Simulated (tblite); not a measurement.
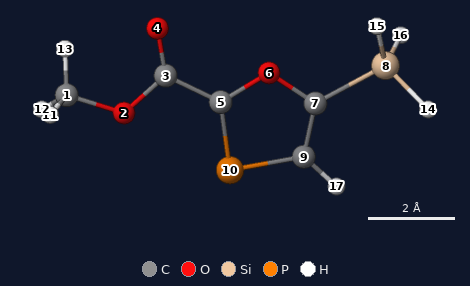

The structure as given in the input (ball-and-stick view, seen at a tilt; atoms are numbered from 1 in the order of the input).

## Frequency calculation, with input and output: C₅H₇O₃PSi

System: C₅H₇O₃PSi, SMILES COC(=O)c1oc([SiH3])cp1.
Method: GFN2-xTB harmonic vibrations, gas phase (tblite 0.8.0).

It belongs to a series of runs on one base structure; here: H replaced by SiH3.

Input file:
```
{"job": {"kind": "ir", "xc": "GFN2-xTB", "basis": "xTB"}, "charge": 0, "multiplicity": 1}
C     -3.860764    -0.038369     0.209430
O     -2.511742    -0.468234     0.112689
C     -1.554447     0.462599     0.305551
O     -1.766238     1.625581     0.540358
C     -0.253483    -0.178342     0.174314
O      0.864376     0.551362     0.326307
C      1.963395    -0.190209     0.181796
Si     3.588199     0.753203     0.352741
C      1.716228    -1.509045    -0.086170
P     -0.006567    -1.854569    -0.163373
H     -4.266565    -0.335281     1.178448
H     -4.416622    -0.525467    -0.589711
H     -3.910962     1.047879     0.108587
H      4.585521    -0.190388     0.857451
H      3.353821     1.854085     1.280590
H      3.973725     1.241629    -0.972341
H      2.495127    -2.234404    -0.228730
```

The first line tells a small driver script what to run in tblite; the rest is the geometry in Å.

Hardware: 1 CPU thread, shared host.

Launched with:
```bash
OMP_NUM_THREADS=1 python <driver script> task.json out
```

The program's output:
```
mode    cm-1     km/mol
  1     -29.6      0.05
  2     -17.1      0.09
  3      48.4      3.72
  4      79.6      1.11
  5      93.8      0.14
  6     144.9      0.91
  7     165.2      1.31
  8     200.9      3.81
  9     306.5     19.86
 10     345.5      0.20
 11     396.3      1.76
 12     428.2      0.51
 13     455.3      9.24
 14     511.8     53.79
 15     548.8     61.54
 16     607.0     21.13
 17     672.0      9.09
 18     688.3     33.40
 19     757.4    186.77
 20     769.7    223.29
 21     781.8    444.74
 22     792.7      4.26
 23     798.8      5.60
 24     849.6     42.92
 25     901.4     21.41
 26     991.5     75.93
 27    1083.0     48.75
 28    1105.2    249.99
 29    1122.8     22.09
 30    1161.4    102.29
 31    1203.7     34.92
 32    1231.3    132.65
 33    1275.5    180.97
 34    1380.3     15.71
 35    1445.4      8.49
 36    1447.3      0.73
 37    1461.8      6.99
 38    1754.3    555.13
 39    2267.9    282.16
 40    2280.4    236.20
 41    2315.8    246.06
 42    2978.8     16.51
 43    2983.5     16.00
 44    3020.3     12.37
 45    3141.8      5.19
```

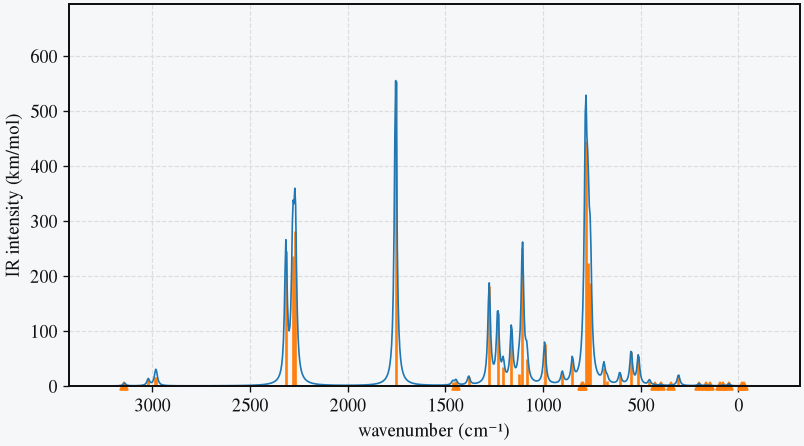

Harmonic infrared spectrum, unscaled: sticks (degenerate modes added up, dark ones marked on the axis) with a Lorentzian envelope of 16 cm⁻¹ full width, scaled to the tallest stick; imaginary modes are drawn at negative wavenumbers. 45 modes from 30i to 3142 cm⁻¹, 2 imaginary beyond 8i (30i, 17i cm⁻¹): not a minimum. The strongest line is at 1754 cm⁻¹ (555 km/mol).

Summary:

- outcome: converged
- total energy: −835.7475 eV
- zero-point energy: 67.1850 kcal/mol
- wall time: 0.77 s
- peak memory: 0.18 GiB

Hardware used: one thread of Arm Neoverse V1. The machine was shared with other jobs.
